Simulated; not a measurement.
# AlPt (Pt on 50 % of the Al sites, one arrangement): core-level shifts, part 3 of 3

Wanted: how composition and neighbours shift and broaden the core lines of AlPt (Pt on 50 % of the Al sites, one arrangement). Spin–orbit coupling is left out of the bands throughout.

DFT, r2SCAN, plane-wave PAW, default files, scalar-relativistic.

So far. Step 3 (Valence states): The largest force component on a free atom is 0.030 eV/Å, a little over the usual target of 0.03 eV/Å. At the Fermi level the DOS is 5.09 states/eV a cell, and on the broadened curves Al 3p holds 42 % of the total there.

### 4. Core holes

XPS shifts tell sites apart. Each chosen atom gets a core hole in a self-consistent pass of its own.

The input, input.yaml:

```yaml
crystal:
  lattice:
    - [-4.0053058443, 4.0053058443, 4.0053058443]
    - [4.0053058443, -4.0053058443, 4.0053058443]
    - [4.0053058443, 4.0053058443, -4.0053058443]
  atoms:
    - { symbol: Pt, position: [-0.0086411723, 0.2449848393, 0.8104693403] }
    - { symbol: Pt, position: [0.0026433486, 0.4857194394, 0.4505282685] }
    - { symbol: Al, position: [0.013377295, 0.756414134, 0.2548417019] }
    - { symbol: Pt_h, position: [0.2129498528, -0.0108835438, 0.7086991355] }
    - { symbol: Al, position: [0.0620722798, 0.0293891051, 0.0261954946] }
    - { symbol: Al_h, position: [0.2441748986, 0.2655345357, 0.5230242362] }
    - { symbol: Al, position: [0.2633295403, 0.5167739844, 0.243920418] }
    - { symbol: Al_h, position: [0.4361547438, 0.7563190704, 0.7775153274] }
    - { symbol: Pt, position: [0.20013539, 0.7431218926, 0.0033481518] }
    - { symbol: Pt, position: [0.5061256981, -0.0501534278, 0.5165308848] }
    - { symbol: Pt_h, position: [0.5070867248, 0.3263891182, 0.3177377558] }
    - { symbol: Al_h, position: [0.7615740056, 0.4511201877, 0.7295751573] }
    - { symbol: Pt_h, position: [0.5371361544, 0.4937781555, -0.0367864518] }
    - { symbol: Al, position: [0.7547792471, 0.7698712327, 0.468299054] }
    - { symbol: Pt, position: [0.7935973097, -0.0080110283, 0.2067757044] }
    - { symbol: Al, position: [0.7135046838, 0.229632305, -0.0006741787] }
kpoints:
  mp_grid: { grid: [6, 6, 6] }
scf:
  occupations: { method: fermi_dirac, width: 0.08 }
  n_extra_bands: 16
hamiltonian:
  xc: r2scan
  pseudopotentials: { kind: paw }
output:
  forces: true
  core_levels:
    shells: { Al_h: "2p", Pt_h: "4f" }
    counted_from: fermi_level
    add_spin: false
```

On the command line:

```
dft run input.yaml --threads 4 --pin off --max-ram 14336MiB --backend cpu --events-out ev --progress --plain --runs-dir out
```

Numbers of over 12 decimals in the logs are rounded to 6 here.

Output:

```text
[...]
Crystal: 16 atoms, lattice volume = 257.020 Å³
Basis set: ecut = 500 eV, 6531 PW (Γ), exchange–correlation on 216×216×216 points (64 copies of the dense FFT grid, shifted against one another)
Bands: 100, of which v1, the nominal top of the filled ones, is band 84 counted from 1 (83 counted from 0)
Symmetry: 1 space group operations
[...]
k-points: 112 of 216 (time reversal used)
[...]
SCF iter   1: F=—  HF=-104630.837398 eV  |F-HF|=—  |Δ(HF+E_count)|=         —  Δρ=1.40e-2  dr2=7.62e-1  dr2_τ=2.11e-1  ethr=1.77e-3  ⟨swp⟩=6.0  Hψ=43119  notcnv=0  defer=155
[...]
SCF iter  10: F=-104630.882473 eV  HF=-104630.882473 eV  |F-HF|=6.26e-10  |Δ(HF+E_count)|=   1.74e-8  Δρ=1.99e-6  dr2=1.67e-8  dr2_τ=7.32e-10  ethr=5.95e-11  ⟨swp⟩=10.8  Hψ=44689  notcnv=0
SCF 1 converged in 10 iterations: F = -104630.882473 eV  dr2 = 1.67e-8
[...]
── core hole 1/6: 4f of Pt_h 3 ──
── 4f of Pt_h 3: 73.420 eV over the cell without the hole, in 12 iterations ──
── core hole 2/6: 2p of Al_h 5 ──
── 2p of Al_h 5: 74.896 eV over the cell without the hole, in 12 iterations ──
── core hole 3/6: 2p of Al_h 7 ──
── 2p of Al_h 7: 74.771 eV over the cell without the hole, in 12 iterations ──
── core hole 4/6: 4f of Pt_h 10 ──
── 4f of Pt_h 10: 73.496 eV over the cell without the hole, in 12 iterations ──
── core hole 5/6: 2p of Al_h 11 ──
── 2p of Al_h 11: 74.731 eV over the cell without the hole, in 11 iterations ──
── core hole 6/6: 4f of Pt_h 12 ──
── 4f of Pt_h 12: 73.568 eV over the cell without the hole, in 12 iterations ──
SCF converged after 10 iterations
Free energy (F): -104630.882473 eV
[...]
Internal energy: -104630.773210 eV  (E = F + TS)
E sigma→0 (E₀):  -104630.827841 eV
Entropy (-TS):   -0.109263 eV (-6.829 meV/atom)
Fermi energy:    14.904565 eV
[...]
--- Forces (eV/Å), atoms counted from 1 ---
  atom   1  Pt       0.00978917    -0.00651414    -0.01092612
  atom   2  Pt       0.00548934     0.00595942     0.02102854
  atom   3  Al      -0.01029233    -0.01322049    -0.00381914
  atom   4  Pt_h    -0.01503462     0.01158698    -0.00787002
  atom   5  Al      -0.00226834    -0.00121814    -0.00886074
  atom   6  Al_h    -0.00528049    -0.00616847     0.01805430
  atom   7  Al      -0.00716155     0.00421212    -0.00795467
  atom   8  Al_h    -0.01738477    -0.00480170    -0.00139605
  atom   9  Pt       0.00949713    -0.00355226    -0.03005736
  atom  10  Pt       0.01633761     0.00109585     0.00386587
  atom  11  Pt_h     0.00142976    -0.01042374    -0.00249061
  atom  12  Al_h     0.00387643     0.00243308     0.01035517
  atom  13  Pt_h    -0.01119049     0.01224278     0.00265354
  atom  14  Al      -0.00418608    -0.00108215     0.00058027
  atom  15  Pt       0.01900707     0.00324484     0.01088538
  atom  16  Al       0.00737916     0.00621099     0.00595734
  max |Σ_I F_I| component: 6.98e-6 eV/Å
--- Band table (eV; the first three rows and the last of 112) ---
  k-point 0: bands = [... 80 lower, 13.4319, 13.4466, 13.8075, 13.8825, 14.2413, 14.6641, 14.9540, 15.2505, ... 12 higher]
  k-point 1: bands = [... 80 lower, 13.3712, 13.6850, 13.8570, 14.0759, 14.3786, 14.7590, 15.0525, 15.3061, ... 12 higher]
  k-point 2: bands = [... 80 lower, 13.3458, 13.7922, 14.2464, 14.4245, 14.7720, 15.1372, 15.6929, 15.8490, ... 12 higher]
  k-point 111: bands = [... 80 lower, 12.9656, 13.2084, 15.6422, 15.8350, 16.0719, 16.2167, 16.8264, 17.0026, ... 12 higher]
--- Core levels from the Fermi level (as output.core_levels.counted_from types it; a hole's nearest image at 6.9 Å) ---
  the holes have no spin, as output.core_levels.add_spin types it
  atom         alike  shell      binding/eV   shift/eV difference/eV images/eV   SCF
  Pt_h 3           1     4f          73.420     +0.000        73.420         –    12
  Al_h 5           1     2p          74.896     +0.000        74.896         –    12
  Al_h 7           1     2p          74.771     -0.125        74.771         –    12
  Pt_h 10          1     4f          73.496     +0.076        73.496         –    12
  Al_h 11          1     2p          74.731     -0.165        74.731         –    11
  Pt_h 12          1     4f          73.568     +0.148        73.568         –    12
  the dataset of Pt_h with a 4f hole: scattering error 0.004 eV; free atom: scalar-relativistic, large and small components
  the two lines of Pt_h's 4f: 4f5/2 +1.890 eV and 4f7/2 -1.418 eV off its levels, 3 : 4 in strength
  the dataset of Al_h with a 2p hole: scattering error 0.001 eV (0.004 eV in the local channel); free atom: scalar-relativistic, large and small components
  the two lines of Al_h's 2p: 2p1/2 +0.276 eV and 2p3/2 -0.138 eV off its levels, 1 : 2 in strength
```

Wall time 24 min (4 threads of Arm Neoverse V2, shared host); peak memory 3 GiB.

Each level is the free energy with the hole less that without it. The electron goes to the Fermi level, so the difference is a binding energy from E_F. The hole's nearest image is 6.9 Å away, and the holes carry no spin, so absolute levels are rough.

```
atom  region  shell  level (eV)  shift (eV)   j lines (eV)  doubts
 Pt4       -     4f       73.42       -0.15  75.31 / 72.00       -
 Al6       -     2p       74.90       +0.17  75.17 / 74.76       -
 Al8       -     2p       74.77       +0.04  75.05 / 74.63       -
Pt11       -     4f       73.50       -0.07  75.39 / 72.08       -
Al12       -     2p       74.73       +0.00  75.01 / 74.59       -
Pt13       -     4f       73.57       +0.00  75.46 / 72.15       -
```

Levels of p, d and f shells are means over their two j lines, weighted by degeneracy; the splitting comes from the atom's own solve. Shifts count from the last listed atom of each element.

The intensity has structure finer than the step of the table below, so its rows give means over 0.5 eV, whole bins alone (the curve runs from 70.5 to 77.0 eV). Peaks (eV: height): 72.07: 100, 75.39: 75.0.

The Pt 4f lines of the listed atoms alone (other atoms of the cell aren't counted), as Gaussians 0.3 eV wide, no depth weighting. Table of intensity by Pt 4f level; means over each step:

| Pt 4f level (eV) | intensity (%) |
| --- | --- |
| 71.0 | 0 |
| 71.5 | 0.729 |
| 72.0 | 62.6 |
| 72.5 | 8.02 |
| 73.0 | 0 |
| 73.5 | 0 |
| 74.0 | 0 |
| 74.5 | 1.2e-4 |
| 75.0 | 9.18 |
| 75.5 | 44.1 |
| 76.0 | 0.253 |
| 76.5 | 0 |

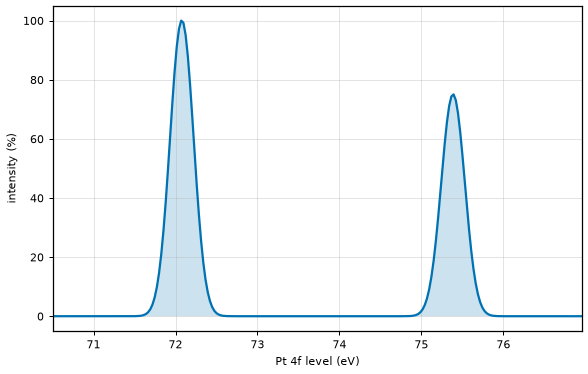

Intensity against Pt 4f level.

The Al 2p lines of the listed atoms alone (other atoms of the cell aren't counted), as Gaussians 0.3 eV wide, no depth weighting. Table of intensity by Al 2p level; read off at these points:

```csv
Al 2p level (eV),intensity (%)
74.000,9.5e-4
74.250,1.46
74.500,56.5
74.651,100.0
74.750,85.2
75.000,51.8
75.250,24.5
75.500,0.760
75.750,6.9e-4
```

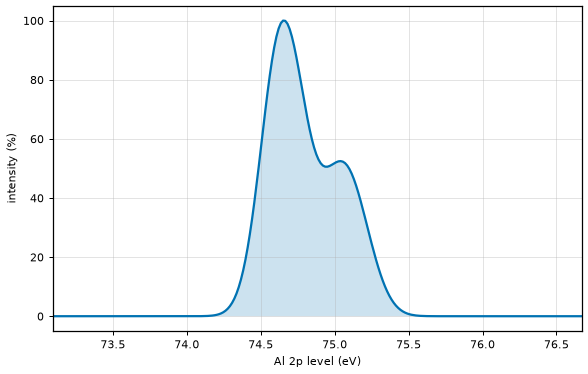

Intensity, plotted against Al 2p level.

### 5. Outcome

| Item | Value |
| --- | --- |
| spread of the Pt level over the listed sites | 0.15 eV |
| spread of the Al level over the listed sites | 0.17 eV |
| strongest listed peak within 13 eV of the zero, at 1486.7 eV | 3.5 eV binding, mostly Pt 5d |
| strongest listed peak within 13 eV of the zero, at 21.2 eV | 3.5 eV binding, mostly Pt 5d |
| Pt 5d centre of the filled part | -3.98 eV (9.1 states an atom) |

Over the listed sites the core levels spread as follows: Pt 0.15 eV and Al 0.17 eV. Among the sites run, the most bound Al 2p level is that of Al6, bonded to 6 Pt and 5 Al; the least bound, 0.17 eV shallower, that of Al12, bonded to 6 Pt and 3 Al. At 21.2 eV the valence spectrum has its highest listed peak within 10.8 eV at 3.5 eV (Pt 5d). At 1486.7 eV the valence spectrum has its highest listed peak within 12.7 eV at 3.5 eV (Pt 5d). The shell named is the one with most of the intensity, cross sections included, not always the one with most states there. Spin–orbit coupling is left out, which matters for the heavy atoms here. Shifts mix charge transfer, volume and screening, so their sign doesn't give the direction of charge flow by itself.

[Logs are printed without paths, hosts, clocks, repeated set-up lines and the standing remarks that a program may print on its own settings, such as how far it seeks lower states.]

[Hosts, paths, dates, database ids (printed as entryN), source tags and the programs' standing remarks are cut or masked in the printed files.]

[Maps of the electrostatic potential energy from the program leave out the sawtooth potential of an applied field or a dipole correction, so their vacuum need not be flat; work functions include it.]
